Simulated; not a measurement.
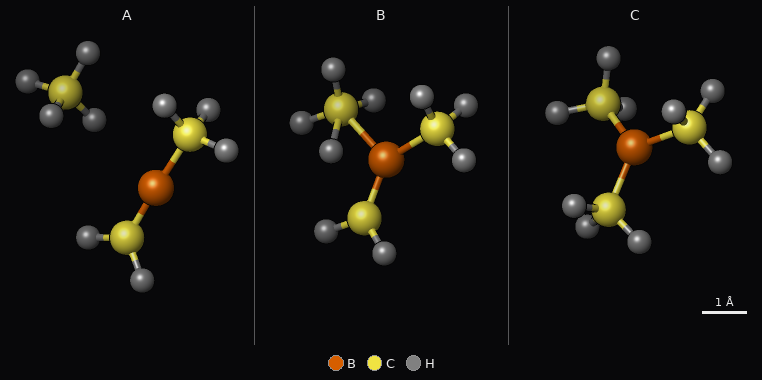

Three geometries of C₃H₉B: a saddle point and the two relaxed ends that it joins, in shuffled order. A ball-and-stick model, seen at a tilt. Sticks join atoms that are closer than about 1.2 times the sum of their covalent radii (a little more with hydrogen).

Stationary points at PBE0-D4/def2-TZVP, single-point energies with CCSD(T)/CBS (def2-TZVPP where no basis is named). The energies are electronic, without zero-point or thermal terms, and both ends are the relaxed geometries reached downhill from the saddle, with any fragments still in contact. CCSD(T)/CBS stands for a frozen-core estimate: MP2 correlation extrapolated from def2-TZVPP and def2-QZVPP, CCSD(T) minus MP2 from the smaller set.

Question: Which frame is the transition state, what reaction does it lead through, and what barrier is to be expected?

Answer: Frame B is the saddle point. Counted by bonded pieces, C holds C₃H₉B and A holds CH₄ + C₂H₅B. From C over the saddle to A, a bond forms: C–H (3.11 → 1.37 → 1.09 Å). Bonds break: B–C (1.57 → 1.78 → 3.40 Å), C–H (1.10 → 1.73 → 3.32 Å). The saddle has one imaginary mode, 1031i cm⁻¹. The end C keeps a soft imaginary mode of 24i cm⁻¹, so it isn't quite a minimum. With CCSD(T)/CBS the barrier is 2.85 eV from C and 0.97 eV from A, and A lies 1.88 eV above C.

Cost: 3 of the runs behind this (PBE0-D4/def2-TZVP vibrational analysis; inputs of 13 atoms) took 2 to 2.1 min of wall time each, on 4 threads of Arm Neoverse V1. Launch command: `dft run in.yaml --threads 4 --pin off --events-out ev --progress --plain --max-ram 9574MiB`. The hosts were shared, so the times are rough. The program was a development build.
